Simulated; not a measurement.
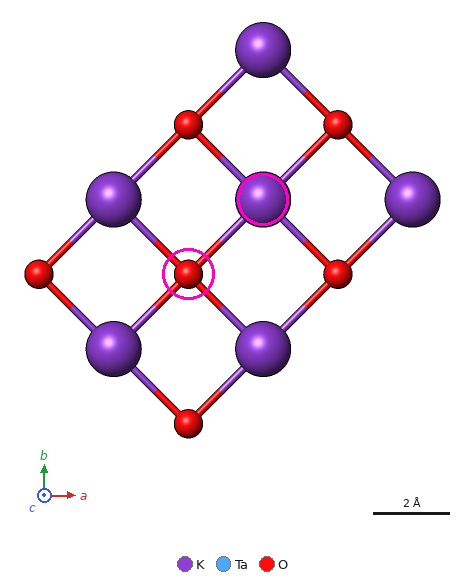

Perfect KTaO$_{3}$. A ball-and-stick model of the atoms within 5.4 Å of one point, in a slice 3.4 Å thick across the line of sight, seen along the c axis.

Computed with DFT, PBEsol, PAW, plane waves. (plane-wave cutoff 420 eV; k-point mesh 1 × 1 × 1; mesh shifted by (0.25, 0.25, 0.25); collinear spin) Fermi-Dirac smearing of 0.01 eV. The axes drawn are those of the host's conventional cell.

A potassium atom is replaced by aluminium and an oxygen atom is taken out (a vacancy), the two sites 2.8 Å apart at the ringed places, in charge state 0. The supercell has 40 sites, and the atoms are relaxed at the host's cell.

**How do the neighbours respond?**

In the host the K atom has 12 O at 2.82 Å; the Al atom ends with 2 O at 1.96 Å. Around the empty O site the host had 2 Ta at 1.99 Å; after relaxation the nearest atoms are 2 Ta at 1.86 to 2.21 Å, 1 Al at 1.97 Å. Of the host's atoms, a tantalum atom moves furthest from its site, by 0.30 Å. The Al atom itself moves 1.06 Å from where it was put. The cell ends without a net magnetic moment.

The relaxed defect, seen from the same direction:

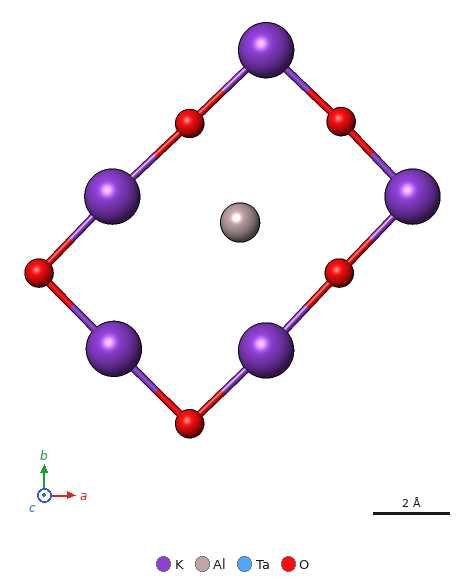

Limits of the set-up: the periodic images lie only 8.0 Å apart, so the values are limited by the cell's size.

The PBEsol relaxation behind this (39 atoms in its input) needed 1.8 min on 7 threads of Arm Neoverse V2. The command was `dft run in.yaml --threads 7 --pin off --max-ram 13300MiB --runs-dir r --events-out ev --progress --plain`. The machine was shared, so the time is rough. The program was a development build.
